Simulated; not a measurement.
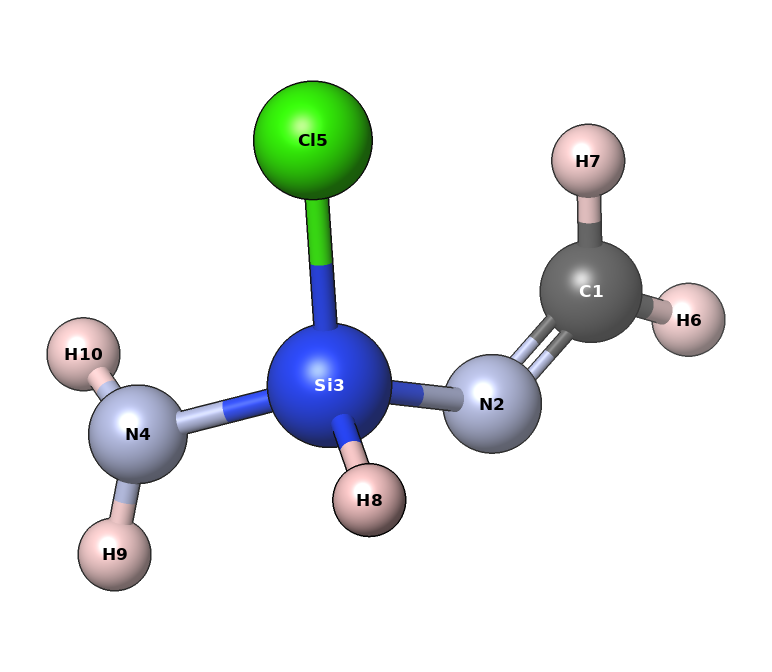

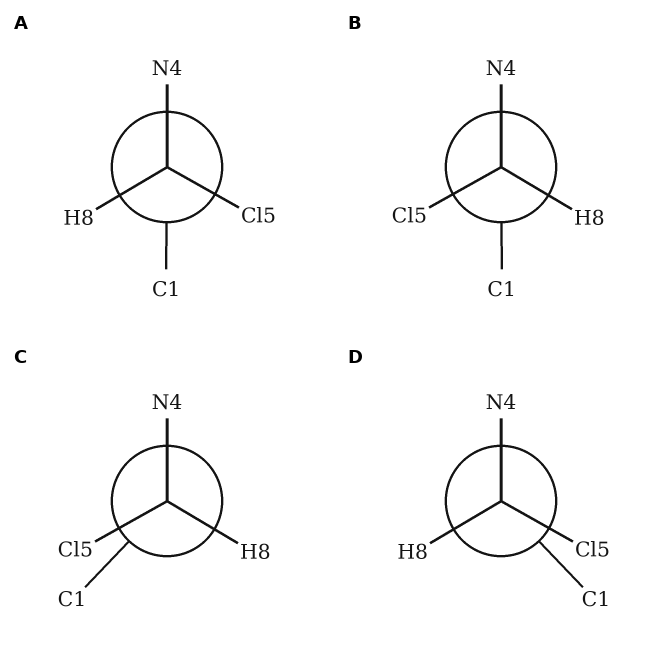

Distant atoms are faded towards the background colour. Bonds that would overlap in a projection are set slightly apart. Computed geometry: PBE-D4/def2-SVP optimisation. No frequency run is at hand to confirm it as a minimum.

Which Newman projection shows the view along Si3–N2, with Si3 in front?

D. The torsion angle Cl5–Si3–N2–C1 is 1°, synperiplanar (eclipsed).

Timing: a run of the calculation behind this (10 atoms in its input) needed 16 s of wall time on 4 threads of Arm Neoverse V2. The host was shared, and the program was a development build.
